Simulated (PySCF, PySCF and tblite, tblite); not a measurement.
# C₂H₇FSi₂: telling isomers apart by computed NMR, part 3 of 4

PySCF and tblite. Atoms count from 0. Earlier steps stand in the parts before.

## Step 17: Shieldings, isomer D, conformer 1: KT3/pcSseg-1 in water

What the job is given:

```
{"job": {"xc": "KT3", "basis": "pcSseg-1", "solvent": "water", "kind": "nmr", "pop": false}, "charge": 0, "multiplicity": 1}
F     -0.127353    -1.596098     0.488067
C     -0.481367    -0.335583     0.094223
Si    -2.359617    -0.102464    -0.004410
C      0.497568     0.525456    -0.157383
Si     2.330021     0.104683    -0.000943
H     -2.921504    -0.355218     1.322500
H     -2.599700     1.274802    -0.432747
H     -2.888500    -1.063409    -0.972459
H      0.193891     1.514039    -0.466463
H      3.084213     1.308450    -0.359259
H      2.653692    -0.989983    -0.916493
H      2.619852    -0.285360     1.379341
```

The log of the run:

```text
coarse grid: 10848 points
cycle   1  E = -766.1125411152  dE =  1.967e-01  |g| = 6.121e-01  |ddm| = 3.080e+00
cycle   2  E = -765.9931031864  dE =  1.194e-01  |g| = 1.009e+00  |ddm| = 1.244e+00
cycle   3  E = -766.1774666949  dE = -1.844e-01  |g| = 1.311e-01  |ddm| = 8.499e-01
cycle   4  E = -766.1810085982  dE = -3.542e-03  |g| = 5.637e-02  |ddm| = 1.520e-01
cycle   5  E = -766.1818459602  dE = -8.374e-04  |g| = 1.748e-02  |ddm| = 6.515e-02
cycle   6  E = -766.1819040794  dE = -5.812e-05  |g| = 6.750e-03  |ddm| = 1.903e-02
cycle   7  E = -766.1819164289  dE = -1.235e-05  |g| = 9.425e-04  |ddm| = 6.849e-03
cycle   8  E = -766.1819166434  dE = -2.145e-07  |g| = 1.682e-04  |ddm| = 1.129e-03
final grid: 95480 points
cycle   9  E = -766.2602614224  dE = -1.122e-04  |g| = 2.822e-02  |ddm| = 3.998e-02
cycle  10  E = -766.2599832529  dE =  2.782e-04  |g| = 4.891e-02  |ddm| = 4.898e-02
cycle  11  E = -766.2603566096  dE = -3.734e-04  |g| = 6.091e-03  |ddm| = 3.738e-02
cycle  12  E = -766.2603614638  dE = -4.854e-06  |g| = 2.817e-03  |ddm| = 6.578e-03
cycle  13  E = -766.2603636255  dE = -2.162e-06  |g| = 2.461e-04  |ddm| = 2.319e-03
cycle  14  E = -766.2603636429  dE = -1.740e-08  |g| = 4.872e-05  |ddm| = 3.574e-04
cycle  15  E = -766.2603636435  dE = -5.871e-10  |g| = 1.735e-05  |ddm| = 6.134e-05
converged SCF energy = -766.2603636435

GIAO shielding tensors (ppm)
atom      isotropic    diamagn.    paramagn.     s11        s22        s33       span
  0 F      225.241     478.059    -252.817     84.663    240.832    350.228    265.565
  1 C       10.080     255.056    -244.976    -92.826     60.824     62.241    155.068
  2 Si     444.066     882.467    -438.401    416.664    442.615    472.920     56.257
  3 C       75.801     260.806    -185.006    -37.198    108.327    156.274    193.472
  4 Si     453.869     882.013    -428.144    441.673    444.134    475.800     34.126
  5 H       27.594      28.862      -1.268     24.608     25.972     32.202      7.595
  6 H       27.767      29.407      -1.641     24.522     26.896     31.882      7.360
  7 H       27.595      28.861      -1.266     24.608     25.973     32.203      7.595
  8 H       25.986      33.623      -7.637     24.312     24.406     29.239      4.927
  9 H       28.026      28.888      -0.863     24.964     26.318     32.795      7.832
 10 H       27.565      29.249      -1.684     24.256     26.253     32.184      7.928
 11 H       27.565      29.254      -1.689     24.257     26.258     32.180      7.924
```

Run time: 7 s. Hardware: 1 thread of Arm Neoverse V2, shared host.

This run: HOMO -6.51 eV, LUMO -1.57 eV; dipole 1.86 D.

## Step 18: Single-point energy, isomer D, conformer 1: B3LYP/def2-SVP in water

Changed since step 17:

```diff
@@ -1,2 +1,2 @@
-{"job": {"xc": "KT3", "basis": "pcSseg-1", "solvent": "water", "kind": "nmr", "pop": false}, "charge": 0, "multiplicity": 1}
+{"job": {"xc": "B3LYP", "basis": "def2-SVP", "solvent": "water", "kind": "sp"}, "charge": 0, "multiplicity": 1}
 F     -0.127353    -1.596098     0.488067
```

The log of the run:

```text
coarse grid: 10848 points
cycle   1  E = -758.7883410964  dE =  1.759e-01  |g| = 4.941e-01  |ddm| = 3.327e+00
cycle   2  E = -758.7423561555  dE =  4.598e-02  |g| = 6.916e-01  |ddm| = 1.108e+00
cycle   3  E = -758.8348584328  dE = -9.250e-02  |g| = 7.962e-02  |ddm| = 6.664e-01
cycle   4  E = -758.8362639272  dE = -1.405e-03  |g| = 3.495e-02  |ddm| = 1.055e-01
cycle   5  E = -758.8365655581  dE = -3.016e-04  |g| = 8.486e-03  |ddm| = 4.029e-02
cycle   6  E = -758.8365771784  dE = -1.162e-05  |g| = 3.708e-03  |ddm| = 1.097e-02
cycle   7  E = -758.8365806535  dE = -3.475e-06  |g| = 2.744e-04  |ddm| = 3.613e-03
final grid: 95480 points
cycle   8  E = -758.9372843900  dE = -1.183e-05  |g| = 4.464e-03  |ddm| = 1.486e-02
cycle   9  E = -758.9372787942  dE =  5.596e-06  |g| = 7.164e-03  |ddm| = 1.036e-02
cycle  10  E = -758.9372884803  dE = -9.686e-06  |g| = 4.139e-04  |ddm| = 6.440e-03
cycle  11  E = -758.9372885204  dE = -4.012e-08  |g| = 1.556e-04  |ddm| = 6.283e-04
cycle  12  E = -758.9372885255  dE = -5.177e-09  |g| = 6.197e-05  |ddm| = 1.828e-04
cycle  13  E = -758.9372885265  dE = -9.536e-10  |g| = 1.618e-05  |ddm| = 6.618e-05
converged SCF energy = -758.9372885265
```

Wall time 3.3 s (1 thread of Arm Neoverse V2, shared host).

In short: HOMO -7.35 eV, LUMO -0.78 eV; dipole 1.87 D.

## Step 19: Averages, isomer D: properties at KT3/pcSseg-1 in water

What the job is given:

```
{"job": {"study": "conf", "smiles": "F/C([SiH3])=C\\[SiH3]", "search": {"seed": 714, "n_embed": 90, "ff_keep": 18, "window": 2.5, "nmax": 6, "temps": [250, 298.15, 350], "t_ref": 298.15, "order": 0.002}, "level": {"nmr": {"xc": "KT3", "basis": "pcSseg-1", "solvent": "water"}, "sp": {"xc": "B3LYP", "basis": "def2-SVP", "solvent": "water"}}, "kind": "conf"}, "charge": 0, "multiplicity": 1}
F     -0.127353    -1.596098     0.488067
C     -0.481367    -0.335583     0.094223
Si    -2.359617    -0.102464    -0.004410
C      0.497568     0.525456    -0.157383
Si     2.330021     0.104683    -0.000943
H     -2.921504    -0.355218     1.322500
H     -2.599700     1.274802    -0.432747
H     -2.888500    -1.063409    -0.972459
H      0.193891     1.514039    -0.466463
H      3.084213     1.308450    -0.359259
H      2.653692    -0.989983    -0.916493
H      2.619852    -0.285360     1.379341
```

The log of the run:

```text
conformer  sym    E(xTB)   E(DFT)   G(298.15 K)  weight  dipole/D
    1     Cs      0.000    0.000    0.000   1.0000    1.866

mean shielding (ppm) by class
class atoms           250 K   298.15 K      350 K
  0 F  0            225.241    225.241    225.241
  1 C  1              10.08      10.08      10.08
  2 Si 2            444.066    444.066    444.066
  3 C  3             75.801     75.801     75.801
  4 Si 4            453.869    453.869    453.869
  5 H  5,6,7         27.652     27.652     27.652
  6 H  8             25.986     25.986     25.986
  7 H  9,10,11       27.718     27.718     27.718
```

The search (ETKDG and KDG, MMFF94s, GFN2-xTB) embedded 90 structures, kept 2 distinct ones after the force field and 1 after xTB; 1 was carried on (window 2.5 kcal/mol at the search's own energies). Energies: B3LYP/def2-SVP in water with D3(BJ).

Conformer by conformer (298 K):

```
no.  group  mirror pair  ΔE xTB  ΔE DFT    ΔG  weight (%)  μ (D)     A, B, C (GHz)
  1     Cs           no    0.00    0.00  0.00       100.0   1.87  7.95, 1.37, 1.20
```

Energies in kcal/mol. ΔG holds xTB vibrations and rotation, symmetry numbers and mirror pairs.

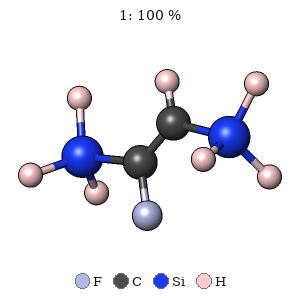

The one conformer.

Shifts against references run at the same level ($^{13}$C TMS 185.6, $^{29}$Si TMS 361.4, $^{1}$H TMS 31.74 ppm of shielding), by class of atoms, at 298 K:

```
       atoms                        environment    average
          C1    fully substituted alkene carbon      175.5
          C3                          alkene CH      109.8
          H8           hydrogen on an alkene CH       5.75
  H5, H6, H7  hydrogen on a silicon bonded to C       4.09
H9, H10, H11  hydrogen on a silicon bonded to C       4.02
          F0                   vinylic fluorine  225.2 (σ)
         Si2           silicon bonded to C, 3 H      -82.6
         Si4           silicon bonded to C, 3 H      -92.4
```

Effective distances for nuclear Overhauser effects, ⟨r⁻⁶⟩^(−1/6) over all pairs of two classes (Å): H8···H9 3.22; H5···H8 3.26.

## Step 20: GFN2-xTB relaxation, isomer E, conformer 1

What the job is given:

```
{"job": {"xc": "GFN2-xTB", "basis": "xTB", "kind": "relax"}, "charge": 0, "multiplicity": 1}
F     -3.211700    -0.603400     0.911500
Si    -2.279300    -0.140600    -0.309000
C     -0.536400    -0.156200     0.327900
C      0.560500     0.173600    -0.377700
Si     2.281500     0.149300     0.285200
H     -2.664500     1.218200    -0.741600
H     -2.421200    -1.097200    -1.428900
H     -0.484600    -0.450400     1.370400
H      0.513100     0.465500    -1.409400
H      2.287000    -0.270300     1.705900
H      2.860700     1.508700     0.159000
H      3.096000    -0.797700    -0.519300
```

The log of the run:

```text
step      E/eV     max force
  0    -436.98237    1.252
  1    -437.02771    0.882
  2    -437.05378    0.415
  3    -437.06547    0.327
  4    -437.08030    0.294
  5    -437.08841    0.239
  6    -437.09364    0.177
  7    -437.09587    0.166
  8    -437.09779    0.093
  9    -437.09892    0.083
 10    -437.09954    0.051
 11    -437.09998    0.064
 12    -437.10051    0.085
 13    -437.10102    0.081
 14    -437.10134    0.050
 15    -437.10152    0.036
 16    -437.10152    0.036
 17    -437.10160    0.027
 18    -437.10175    0.022
 19    -437.10177    0.019
 20    -437.10179    0.019
 21    -437.10183    0.012
 22    -437.10185    0.017
 23    -437.10188    0.017
 24    -437.10190    0.013
 25    -437.10192    0.009
 26    -437.10193    0.009
 27    -437.10194    0.007
 28    -437.10194    0.006
 29    -437.10195    0.007
 30    -437.10195    0.011
 31    -437.10196    0.011
 32    -437.10197    0.006
 33    -437.10198    0.005
 34    -437.10198    0.006
 35    -437.10198    0.008
 36    -437.10199    0.011
 37    -437.10200    0.010
 38    -437.10201    0.005
 39    -437.10201    0.003
```

The energy fell by 0.120 eV, and the atoms moved 0.06 Å (root mean square).

GFN2-xTB relaxation, isomer E, conformer 2:

What the job is given:

```
{"job": {"xc": "GFN2-xTB", "basis": "xTB", "kind": "relax"}, "charge": 0, "multiplicity": 1}
F      2.636600    -1.009100    -0.693500
Si     2.270100     0.226500     0.266600
C      0.453400     0.390100     0.336800
C     -0.448700    -0.364600    -0.328000
Si    -2.276000    -0.203800    -0.256100
H      2.880500     1.462900    -0.261100
H      2.803000    -0.051100     1.631300
H      0.129300     1.214200     0.977600
H     -0.114600    -1.190800    -0.957700
H     -2.880900    -1.454700     0.261700
H     -2.796800     0.055900    -1.630100
H     -2.654600     0.923900     0.626500
```

The log of the run:

```text
step      E/eV     max force
  0    -436.96650    1.551
  1    -437.02860    1.173
  2    -437.05309    0.424
  3    -437.06525    0.329
  4    -437.07682    0.292
  5    -437.08663    0.354
  6    -437.09514    0.297
  7    -437.09984    0.203
  8    -437.10335    0.206
  9    -437.10595    0.124
 10    -437.10722    0.097
 11    -437.10770    0.067
 12    -437.10799    0.059
 13    -437.10824    0.046
 14    -437.10839    0.032
 15    -437.10839    0.032
 16    -437.10845    0.027
 17    -437.10859    0.028
 18    -437.10865    0.027
 19    -437.10875    0.029
 20    -437.10884    0.026
 21    -437.10894    0.035
 22    -437.10906    0.046
 23    -437.10918    0.039
 24    -437.10927    0.029
 25    -437.10934    0.027
 26    -437.10941    0.030
 27    -437.10949    0.035
 28    -437.10955    0.023
 29    -437.10960    0.025
 30    -437.10965    0.026
 31    -437.10970    0.020
 32    -437.10973    0.013
 33    -437.10975    0.013
 34    -437.10977    0.016
 35    -437.10980    0.019
 36    -437.10984    0.023
 37    -437.10987    0.015
 38    -437.10989    0.009
 39    -437.10990    0.008
 40    -437.10990    0.010
 41    -437.10992    0.012
 42    -437.10993    0.009
 43    -437.10994    0.006
 44    -437.10995    0.005
 45    -437.10995    0.006
 46    -437.10995    0.006
 47    -437.10996    0.004
 48    -437.10996    0.005
 49    -437.10996    0.004
 50    -437.10996    0.004
 51    -437.10996    0.003
```

The energy fell by 0.143 eV, and the atoms moved 0.07 Å (root mean square).

## Step 21: Shieldings, isomer E, conformer 1: KT3/pcSseg-1 in water

What the job is given:

```
{"job": {"xc": "KT3", "basis": "pcSseg-1", "solvent": "water", "kind": "nmr", "pop": false}, "charge": 0, "multiplicity": 1}
F     -3.237782    -0.588049     0.853167
Si    -2.276893    -0.127704    -0.358795
C     -0.526208    -0.147751     0.319101
C      0.571477     0.166472    -0.368271
Si     2.330651     0.148054     0.303905
H     -2.741706     1.206383    -0.715550
H     -2.500543    -1.115500    -1.406322
H     -0.409555    -0.441009     1.357621
H      0.452236     0.459312    -1.406622
H      2.315900    -0.266214     1.707038
H      2.895411     1.495092     0.180497
H      3.128209    -0.789772    -0.491797
```

The log of the run:

```text
coarse grid: 10848 points
cycle   1  E = -766.1380544805  dE =  1.930e-01  |g| = 7.706e-01  |ddm| = 3.104e+00
cycle   2  E = -765.8988452317  dE =  2.392e-01  |g| = 1.414e+00  |ddm| = 1.895e+00
cycle   3  E = -766.2420472769  dE = -3.432e-01  |g| = 1.237e-01  |ddm| = 1.394e+00
cycle   4  E = -766.2443550991  dE = -2.308e-03  |g| = 6.937e-02  |ddm| = 1.701e-01
cycle   5  E = -766.2455571935  dE = -1.202e-03  |g| = 1.996e-02  |ddm| = 7.321e-02
cycle   6  E = -766.2456418097  dE = -8.462e-05  |g| = 9.408e-03  |ddm| = 2.231e-02
cycle   7  E = -766.2456671119  dE = -2.530e-05  |g| = 1.190e-03  |ddm| = 8.518e-03
cycle   8  E = -766.2456673870  dE = -2.751e-07  |g| = 2.461e-04  |ddm| = 1.333e-03
final grid: 95480 points
cycle   9  E = -766.3217479389  dE = -1.148e-04  |g| = 2.895e-02  |ddm| = 3.728e-02
cycle  10  E = -766.3215415380  dE =  2.064e-04  |g| = 4.561e-02  |ddm| = 5.139e-02
cycle  11  E = -766.3218501373  dE = -3.086e-04  |g| = 4.661e-03  |ddm| = 3.620e-02
cycle  12  E = -766.3218527428  dE = -2.605e-06  |g| = 1.112e-03  |ddm| = 3.753e-03
cycle  13  E = -766.3218530724  dE = -3.296e-07  |g| = 2.740e-04  |ddm| = 1.041e-03
cycle  14  E = -766.3218530932  dE = -2.085e-08  |g| = 3.897e-05  |ddm| = 3.023e-04
cycle  15  E = -766.3218530935  dE = -2.783e-10  |g| = 1.701e-05  |ddm| = 4.728e-05
converged SCF energy = -766.3218530935

GIAO shielding tensors (ppm)
atom      isotropic    diamagn.    paramagn.     s11        s22        s33       span
  0 F      394.986     468.399     -73.413    374.183    381.171    429.603     55.420
  1 Si     376.556     879.702    -503.146    337.527    341.034    451.107    113.580
  2 C       41.112     258.223    -217.111    -63.902     40.549    146.691    210.593
  3 C       42.802     259.033    -216.231    -69.377     17.884    179.900    249.277
  4 Si     433.259     882.381    -449.122    386.118    435.745    477.914     91.795
  5 H       26.455      28.927      -2.472     23.235     25.526     30.603      7.367
  6 H       26.455      28.930      -2.475     23.235     25.528     30.603      7.368
  7 H       24.752      33.398      -8.645     21.398     24.470     28.389      6.991
  8 H       24.909      33.169      -8.259     22.004     24.416     28.308      6.304
  9 H       27.890      29.647      -1.758     25.187     26.806     31.676      6.489
 10 H       27.579      28.958      -1.379     24.864     25.832     32.041      7.177
 11 H       27.579      28.958      -1.379     24.864     25.833     32.040      7.176
```

It took 6.8 s on 1 thread of Arm Neoverse V2, shared host.

In short: HOMO -6.90 eV, LUMO -1.78 eV; dipole 2.08 D.

## Step 22: Single-point energy, isomer E, conformer 1: B3LYP/def2-SVP in water

Changed since step 21:

```diff
@@ -1,2 +1,2 @@
-{"job": {"xc": "KT3", "basis": "pcSseg-1", "solvent": "water", "kind": "nmr", "pop": false}, "charge": 0, "multiplicity": 1}
+{"job": {"xc": "B3LYP", "basis": "def2-SVP", "solvent": "water", "kind": "sp"}, "charge": 0, "multiplicity": 1}
 F     -3.237782    -0.588049     0.853167
```

The log of the run:

```text
coarse grid: 10848 points
cycle   1  E = -758.8260989309  dE =  1.628e-01  |g| = 6.212e-01  |ddm| = 3.306e+00
cycle   2  E = -758.7512975159  dE =  7.480e-02  |g| = 9.216e-01  |ddm| = 1.406e+00
cycle   3  E = -758.8986607705  dE = -1.474e-01  |g| = 6.434e-02  |ddm| = 8.767e-01
cycle   4  E = -758.8993171211  dE = -6.564e-04  |g| = 3.301e-02  |ddm| = 9.008e-02
cycle   5  E = -758.8995986929  dE = -2.816e-04  |g| = 7.541e-03  |ddm| = 3.454e-02
cycle   6  E = -758.8996116482  dE = -1.296e-05  |g| = 2.846e-03  |ddm| = 8.739e-03
cycle   7  E = -758.8996139038  dE = -2.256e-06  |g| = 2.552e-04  |ddm| = 2.798e-03
final grid: 95480 points
cycle   8  E = -758.9989558489  dE = -1.175e-05  |g| = 3.084e-03  |ddm| = 1.288e-02
cycle   9  E = -758.9989543704  dE =  1.479e-06  |g| = 4.062e-03  |ddm| = 7.141e-03
cycle  10  E = -758.9989584073  dE = -4.037e-06  |g| = 3.240e-04  |ddm| = 4.006e-03
cycle  11  E = -758.9989584267  dE = -1.945e-08  |g| = 8.775e-05  |ddm| = 3.976e-04
cycle  12  E = -758.9989584282  dE = -1.523e-09  |g| = 2.508e-05  |ddm| = 1.063e-04
cycle  13  E = -758.9989584284  dE = -1.678e-10  |g| = 3.967e-06  |ddm| = 3.261e-05
converged SCF energy = -758.9989584284
```

Wall time 3.1 s (1 thread of Arm Neoverse V2, shared host).

In short: HOMO -7.69 eV, LUMO -0.93 eV; dipole 1.99 D.

## Step 23: Shieldings, isomer E, conformer 2: KT3/pcSseg-1 in water

What the job is given:

```
{"job": {"xc": "KT3", "basis": "pcSseg-1", "solvent": "water", "kind": "nmr", "pop": false}, "charge": 0, "multiplicity": 1}
F      2.626742    -0.983724    -0.677031
Si     2.287293     0.254738     0.298999
C      0.419248     0.426292     0.357592
C     -0.437654    -0.352454    -0.303317
Si    -2.313279    -0.200793    -0.261242
H      2.939036     1.400671    -0.321527
H      2.858702    -0.123721     1.584753
H      0.017060     1.220299     0.976993
H     -0.025096    -1.143684    -0.920275
H     -2.879830    -1.453076     0.247013
H     -2.800626     0.043246    -1.621549
H     -2.690396     0.911520     0.613563
```

The log of the run:

```text
coarse grid: 10848 points
cycle   1  E = -766.1404945628  dE =  1.946e-01  |g| = 7.686e-01  |ddm| = 3.109e+00
cycle   2  E = -765.8935095976  dE =  2.470e-01  |g| = 1.423e+00  |ddm| = 1.805e+00
cycle   3  E = -766.2445239749  dE = -3.510e-01  |g| = 1.216e-01  |ddm| = 1.325e+00
cycle   4  E = -766.2465484401  dE = -2.024e-03  |g| = 7.422e-02  |ddm| = 1.625e-01
cycle   5  E = -766.2479265934  dE = -1.378e-03  |g| = 2.160e-02  |ddm| = 7.467e-02
cycle   6  E = -766.2480289954  dE = -1.024e-04  |g| = 8.945e-03  |ddm| = 2.271e-02
cycle   7  E = -766.2480522566  dE = -2.326e-05  |g| = 1.133e-03  |ddm| = 8.655e-03
cycle   8  E = -766.2480524991  dE = -2.425e-07  |g| = 2.440e-04  |ddm| = 1.225e-03
final grid: 95480 points
cycle   9  E = -766.3237354316  dE = -1.188e-04  |g| = 2.867e-02  |ddm| = 3.442e-02
cycle  10  E = -766.3235326333  dE =  2.028e-04  |g| = 4.523e-02  |ddm| = 4.629e-02
cycle  11  E = -766.3238351071  dE = -3.025e-04  |g| = 4.746e-03  |ddm| = 3.237e-02
cycle  12  E = -766.3238376764  dE = -2.569e-06  |g| = 1.460e-03  |ddm| = 3.824e-03
cycle  13  E = -766.3238382630  dE = -5.866e-07  |g| = 2.439e-04  |ddm| = 1.260e-03
cycle  14  E = -766.3238382794  dE = -1.643e-08  |g| = 3.884e-05  |ddm| = 2.983e-04
cycle  15  E = -766.3238382797  dE = -2.733e-10  |g| = 1.750e-05  |ddm| = 4.761e-05
converged SCF energy = -766.3238382797

GIAO shielding tensors (ppm)
atom      isotropic    diamagn.    paramagn.     s11        s22        s33       span
  0 F      404.221     471.973     -67.752    375.142    407.747    429.774     54.631
  1 Si     376.523     880.300    -503.778    334.983    348.116    446.470    111.487
  2 C       42.709     259.949    -217.240    -61.598     37.978    151.748    213.346
  3 C       44.008     258.395    -214.387    -69.825     20.086    181.762    251.586
  4 Si     433.563     882.437    -448.874    386.684    435.714    478.292     91.608
  5 H       26.452      28.454      -2.002     23.364     24.908     31.085      7.721
  6 H       26.452      28.455      -2.002     23.362     24.908     31.087      7.725
  7 H       24.949      33.350      -8.401     22.288     24.743     27.815      5.527
  8 H       24.713      33.529      -8.815     21.377     23.726     29.036      7.659
  9 H       27.556      29.032      -1.476     24.804     25.812     32.053      7.249
 10 H       27.556      29.029      -1.474     24.802     25.812     32.053      7.250
 11 H       27.853      29.674      -1.821     25.135     26.739     31.686      6.551
```

Wall time 6.4 s (1 thread of Arm Neoverse V2, shared host).

This run: HOMO -6.92 eV, LUMO -1.68 eV; dipole 1.87 D.

## Step 24: Single-point energy, isomer E, conformer 2: B3LYP/def2-SVP in water

Changed since step 23:

```diff
@@ -1,2 +1,2 @@
-{"job": {"xc": "KT3", "basis": "pcSseg-1", "solvent": "water", "kind": "nmr", "pop": false}, "charge": 0, "multiplicity": 1}
+{"job": {"xc": "B3LYP", "basis": "def2-SVP", "solvent": "water", "kind": "sp"}, "charge": 0, "multiplicity": 1}
 F      2.626742    -0.983724    -0.677031
```

The log of the run:

```text
coarse grid: 10848 points
cycle   1  E = -758.8292214056  dE =  1.646e-01  |g| = 6.165e-01  |ddm| = 3.309e+00
cycle   2  E = -758.7527458804  dE =  7.648e-02  |g| = 9.207e-01  |ddm| = 1.291e+00
cycle   3  E = -758.9011504919  dE = -1.484e-01  |g| = 6.376e-02  |ddm| = 7.882e-01
cycle   4  E = -758.9017638936  dE = -6.134e-04  |g| = 3.440e-02  |ddm| = 8.617e-02
cycle   5  E = -758.9020681702  dE = -3.043e-04  |g| = 7.981e-03  |ddm| = 3.509e-02
cycle   6  E = -758.9020827542  dE = -1.458e-05  |g| = 2.824e-03  |ddm| = 8.896e-03
cycle   7  E = -758.9020849918  dE = -2.238e-06  |g| = 2.643e-04  |ddm| = 2.884e-03
final grid: 95480 points
cycle   8  E = -759.0011453644  dE = -1.218e-05  |g| = 3.448e-03  |ddm| = 1.434e-02
cycle   9  E = -759.0011434421  dE =  1.922e-06  |g| = 4.569e-03  |ddm| = 7.721e-03
cycle  10  E = -759.0011485108  dE = -5.069e-06  |g| = 3.438e-04  |ddm| = 4.301e-03
cycle  11  E = -759.0011485332  dE = -2.232e-08  |g| = 9.481e-05  |ddm| = 3.953e-04
cycle  12  E = -759.0011485350  dE = -1.832e-09  |g| = 2.744e-05  |ddm| = 1.124e-04
cycle  13  E = -759.0011485352  dE = -1.978e-10  |g| = 8.544e-06  |ddm| = 3.668e-05
converged SCF energy = -759.0011485352
```

Run time: 3.1 s. Hardware: 1 thread of Arm Neoverse V2, shared host.

In short: HOMO -7.72 eV, LUMO -0.84 eV; dipole 1.81 D.

(Part 3 of 4 ends here.)
